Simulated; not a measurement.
The plutonium ion Pu⁶⁴⁺ in the configuration [Ar] 3d10 4s2. Computed with the in-house radial solver: scalar-relativistic Kohn-Sham, r2SCAN, spin-unpolarised, spherical densities, finite nucleus.

```
Z 94
configuration [Ar] 3d10 4s2 4p0 5s0 4d0
relativity scalar-relativistic
functional r2scan,r2scan
spin unpolarised
nucleus finite rms 5.8948 fm
c 137.035999084
```

The run was one of a batch (task.json lists them), launched with:
```bash
python run_ks.py task.json out
```

Wanted: the reduced density gradient s and the kinetic indicator α = (τ − τW)/τunif, the ingredients of GGAs and meta-GGAs.

s starts near 1.31 at the inner end, has maxima between the shells at r = 0.012 bohr (0.76) and 0.060 bohr (0.51), and grows in the tail, to 8.4 at 0.51 bohr (off the top of the plot). α peaks at r = 0.019 bohr (1.4), 0.076 bohr (1.4) and 0.25 bohr (1.8), where shells overlap, and is small where one s orbital dominates.

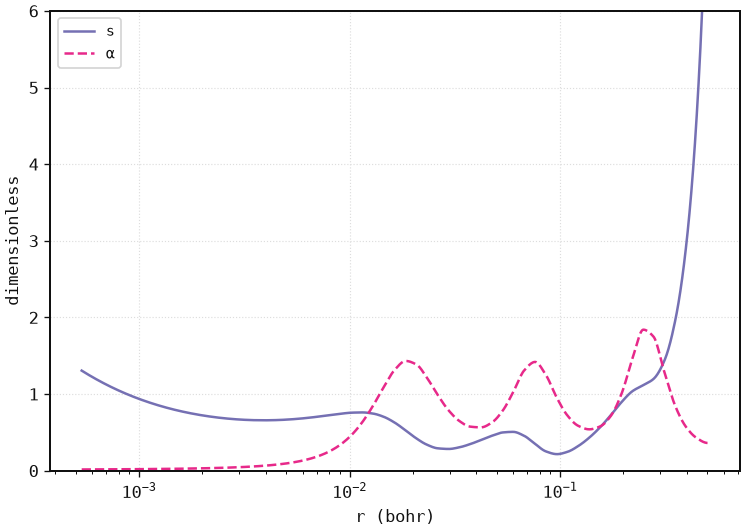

The run behind this took 0.11 s of wall time on one thread of Arm Neoverse N1. The host was shared with other jobs.
